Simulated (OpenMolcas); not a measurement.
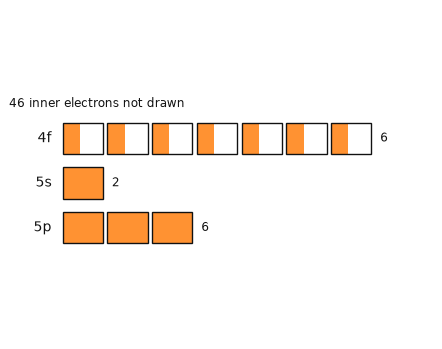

*The outer shells of the leading configuration of the lowest level: a box for each of the 2l + 1 orbitals, shaded by the share of the shell that is filled, with the electron count at the right.*

## Run report: Eu³⁺ complex, multiconfigurational calculation (part 1 of 2)

- system: Eu³⁺ with 6 ligands (F; octahedron, 2.229 Å), embedded in Cs2NaYF6 by model potentials and point charges, whose field is part of the energies.
- method: state-averaged CASSCF, active space 6 electrons in the shell 4f, basis ANO-RCC-VDZP on the metal and ANO-RCC-VDZP on the ligands, DKH2 scalar Hamiltonian, spin-orbit coupling by RASSI with atomic mean-field integrals (OpenMolcas)

Output (extracts):
```
--- SEWARD ---
Basis set label: EU.ANO-RCC...7S6P4D2F1G.

      Electronic valence basis set:
      ------------------
      Associated Effective Charge  63.000000 au
      Associated Actual Charge     63.000000 au
      Nuclear Model: Point charge

      Shell  nPrim  nBasis  Cartesian Spherical Contaminant
         s      25       7        X
         p      22       6        X
         d      15       4                 X
         f      11       2                 X
         g       4       1                 X
                  Relativistic Douglas-Kroll-Hess integrals:
                    - DKH order of Hamiltonian: 2
                    - DKH order of Properties : 0
                  Atomic mean-field integrals
--- RASSCF ---
Wave function specifications:
      -----------------------------

      Number of closed shell electrons         114
      Number of electrons in active shells       6
      Max number of holes in RAS1 space          0
      Max nr of electrons in RAS3 space          0
      Number of inactive orbitals               57
      Number of active orbitals                  7
      Number of secondary orbitals             112
      Spin quantum number                      3.0
      State symmetry                             1
Orbital specifications:
      -----------------------

      Symmetry species                           1   2
                                                ag  au
      Frozen orbitals                            0   0
      Inactive orbitals                         30  27
      Active orbitals                            0   7
      RAS1 orbitals                              0   0
      RAS2 orbitals                              0   7
      RAS3 orbitals                              0   0
      Secondary orbitals                        60  52
      Deleted orbitals                           0   0
      Number of basis functions                 90  86
      Number of CSFs                             7
      Number of root(s) required                 7
      Iter CI   SX   CI       RASSCF       Energy    max ROT     max BLB   max BLB  Level Ln srch  Step   QN
          iter iter root      energy       change     param      element    value   shift minimum  type update
 Nr of preliminary CI iterations:   1
      Total energies have been shifted. Add               -11000.00 au
        1   1    9    0  -432.62698522    0.00E+00   5.26E-02   26  68 2 -3.19E-01*  1.07   0.00    SX    NO
        2   1   10    0  -433.42858007   -8.02E-01* -4.86E-02   30  33 1  1.51E-01*  0.56   0.00    SX    NO
        3   1   10    0  -433.51962892   -9.10E-02* -2.17E-02   30  33 1  6.44E-02*  0.51   0.00    SX    NO
        4   1    9    0  -433.53268476   -1.31E-02*  1.11E-02   30  33 1  3.21E-02*  0.48   0.00    SX    NO
        5   1    9    0  -433.53521331   -2.53E-03*  9.91E-03   30  33 1  1.49E-02*  0.48   1.50    QN   YES
        6   1    8    0  -433.53587794   -6.65E-04* -7.10E-04    7  45 2 -3.13E-03*  0.47   0.92    QN   YES
        7   1    7    0  -433.53591078   -3.28E-05* -1.74E-04   27  69 2 -6.74E-04*  0.47   0.96    QN   YES
        8   1    7    0  -433.53591448   -3.70E-06*  1.46E-04   25  32 1  2.44E-04*  0.47   1.30    QN   YES
        9   1    6    0  -433.53591520   -7.23E-07*  5.16E-05   19  31 1  8.21E-05   0.47   1.17    QN   YES
       10   1    6    0  -433.53591527   -7.44E-08*  1.77E-05   10  42 2  3.51E-05   0.47   1.27    QN   YES
       11   1    4    0  -433.53591528   -8.99E-09   1.83E-06   10  42 2  4.84E-06   0.47   1.09    QN   YES
      Convergence after 11 iterations
       12   1    4    0  -433.53591528    9.46E-11   1.83E-06   15  42 2 -9.18E-07   0.47   1.09    QN   YES
      Natural orbitals and occupation numbers for root  1
      sym 2:   1.000000   1.000000   1.000000   0.000000   1.000000   1.000000   1.000000
      Natural orbitals and occupation numbers for root  2
      sym 2:   1.000000   1.000000   0.000000   1.000000   1.000000   1.000000   1.000000
      Natural orbitals and occupation numbers for root  3
      sym 2:   1.000000   1.000000   1.000000  -0.000000   1.000000   1.000000   1.000000
::    RASSCF root number  1 Total energy: -11433.53784779
::    RASSCF root number  2 Total energy: -11433.53784779
::    RASSCF root number  3 Total energy: -11433.53784779
::    RASSCF root number  4 Total energy: -11433.53450013
::    RASSCF root number  5 Total energy: -11433.53450013
::    RASSCF root number  6 Total energy: -11433.53450013
::    RASSCF root number  7 Total energy: -11433.53436321
--- RASSCF ---
Wave function specifications:
      -----------------------------

      Number of closed shell electrons         114
      Number of electrons in active shells       6
      Max number of holes in RAS1 space          0
      Max nr of electrons in RAS3 space          0
      Number of inactive orbitals               57
      Number of active orbitals                  7
      Number of secondary orbitals             112
      Spin quantum number                      2.0
      State symmetry                             1
Orbital specifications:
      -----------------------

      Symmetry species                           1   2
                                                ag  au
      Frozen orbitals                            0   0
      Inactive orbitals                         30  27
      Active orbitals                            0   7
      RAS1 orbitals                              0   0
      RAS2 orbitals                              0   7
      RAS3 orbitals                              0   0
      Secondary orbitals                        60  52
      Deleted orbitals                           0   0
      Number of basis functions                 90  86
      Number of CSFs                           140
      Number of root(s) required               140
      Iter CI   SX   CI       RASSCF       Energy    max ROT     max BLB   max BLB  Level Ln srch  Step   QN
          iter iter root      energy       change     param      element    value   shift minimum  type update
 Nr of preliminary CI iterations:   1
        1   1    0    0-11433.31413817    0.00E+00   0.00E+00   29  36 2 -1.78E-02*  0.00   0.00    SX    NO
      Natural orbitals and occupation numbers for root  1
      sym 2:   0.932405   0.868578   0.751051   0.902840   0.932645   0.861016   0.751466
      Natural orbitals and occupation numbers for root  2
      sym 2:   0.932405   0.868578   0.751051   0.751466   0.932645   0.861016   0.902840
      Natural orbitals and occupation numbers for root  3
      sym 2:   0.903130   0.868307   0.932464   0.751264   0.861110   0.932463   0.751263
::    RASSCF root number  1 Total energy: -11433.42656781
::    RASSCF root number  2 Total energy: -11433.42656781
::    RASSCF root number  3 Total energy: -11433.42656781
::    RASSCF root number  4 Total energy: -11433.42573522
::    RASSCF root number  5 Total energy: -11433.42573522
::    RASSCF root number  6 Total energy: -11433.41232417
::    RASSCF root number  7 Total energy: -11433.41232417
::    RASSCF root number  8 Total energy: -11433.41232417
::    RASSCF root number  9 Total energy: -11433.41214602
::    RASSCF root number 10 Total energy: -11433.41214602
::    RASSCF root number 11 Total energy: -11433.41166872
::    RASSCF root number 12 Total energy: -11433.41166872
::    RASSCF root number 13 Total energy: -11433.41166872
::    RASSCF root number 14 Total energy: -11433.41022449
::    RASSCF root number 15 Total energy: -11433.41022449
::    RASSCF root number 16 Total energy: -11433.41022449
::    RASSCF root number 17 Total energy: -11433.40850268
::    RASSCF root number 18 Total energy: -11433.40850268
::    RASSCF root number 19 Total energy: -11433.40833385
::    RASSCF root number 20 Total energy: -11433.40833385
::    RASSCF root number 21 Total energy: -11433.40833385
::    RASSCF root number 22 Total energy: -11433.40808236
::    RASSCF root number 23 Total energy: -11433.40516582
::    RASSCF root number 24 Total energy: -11433.40509175
::    RASSCF root number 25 Total energy: -11433.40509175
::    RASSCF root number 26 Total energy: -11433.40509175
::    RASSCF root number 27 Total energy: -11433.40495444
::    RASSCF root number 28 Total energy: -11433.40495444
::    RASSCF root number 29 Total energy: -11433.40310093
::    RASSCF root number 30 Total energy: -11433.40310093
--- RASSCF ---
Wave function specifications:
      -----------------------------

      Number of closed shell electrons         114
      Number of electrons in active shells       6
      Max number of holes in RAS1 space          0
      Max nr of electrons in RAS3 space          0
      Number of inactive orbitals               57
      Number of active orbitals                  7
      Number of secondary orbitals             112
      Spin quantum number                      1.0
      State symmetry                             1
Orbital specifications:
      -----------------------

      Symmetry species                           1   2
                                                ag  au
      Frozen orbitals                            0   0
      Inactive orbitals                         30  27
      Active orbitals                            0   7
      RAS1 orbitals                              0   0
      RAS2 orbitals                              0   7
      RAS3 orbitals                              0   0
      Secondary orbitals                        60  52
      Deleted orbitals                           0   0
      Number of basis functions                 90  86
      Number of CSFs                           588
      Number of root(s) required               162
      Iter CI   SX   CI       RASSCF       Energy    max ROT     max BLB   max BLB  Level Ln srch  Step   QN
          iter iter root      energy       change     param      element    value   shift minimum  type update
 Nr of preliminary CI iterations:   1
        1   1    0    0-11433.30674141    0.00E+00   0.00E+00   29  36 2 -1.97E-02*  0.00   0.00    SX    NO
      Natural orbitals and occupation numbers for root  1
      sym 2:   0.959679   0.751118   0.791097   0.787371   0.967364   0.964014   0.779356
      Natural orbitals and occupation numbers for root  2
      sym 2:   0.964372   0.750643   0.779472   0.792920   0.967409   0.959292   0.785892
      Natural orbitals and occupation numbers for root  3
      sym 2:   0.963974   0.755468   0.785862   0.781190   0.961803   0.965170   0.786532
::    RASSCF root number  1 Total energy: -11433.33361697
::    RASSCF root number  2 Total energy: -11433.33361697
::    RASSCF root number  3 Total energy: -11433.33361697
::    RASSCF root number  4 Total energy: -11433.32917751
::    RASSCF root number  5 Total energy: -11433.32917751
::    RASSCF root number  6 Total energy: -11433.32917751
::    RASSCF root number  7 Total energy: -11433.32910669
::    RASSCF root number  8 Total energy: -11433.32901124
::    RASSCF root number  9 Total energy: -11433.32901124
::    RASSCF root number 10 Total energy: -11433.32901124
::    RASSCF root number 11 Total energy: -11433.32888955
::    RASSCF root number 12 Total energy: -11433.32888955
::    RASSCF root number 13 Total energy: -11433.32869248
::    RASSCF root number 14 Total energy: -11433.32869248
::    RASSCF root number 15 Total energy: -11433.32869248
::    RASSCF root number 16 Total energy: -11433.32828818
::    RASSCF root number 17 Total energy: -11433.32828818
::    RASSCF root number 18 Total energy: -11433.32828818
::    RASSCF root number 19 Total energy: -11433.32790976
::    RASSCF root number 20 Total energy: -11433.32790976
::    RASSCF root number 21 Total energy: -11433.32790976
::    RASSCF root number 22 Total energy: -11433.32750210
::    RASSCF root number 23 Total energy: -11433.32750210
::    RASSCF root number 24 Total energy: -11433.32725785
::    RASSCF root number 25 Total energy: -11433.32725785
::    RASSCF root number 26 Total energy: -11433.32725785
::    RASSCF root number 27 Total energy: -11433.32455495
::    RASSCF root number 28 Total energy: -11433.32444365
::    RASSCF root number 29 Total energy: -11433.32444365
::    RASSCF root number 30 Total energy: -11433.32444365
```

(Continued in part 2.) Outcome of the run: converged.

Cost: the OpenMolcas run behind this (15 atoms in its input) took 1.8 min on one thread of Arm Neoverse V1. Launch command: `OMP_NUM_THREADS=1 MOLCAS_MEM=2457 MOLCAS_PROJECT=a pymolcas a.inp > a.log`. The host was shared, so the time is rough.
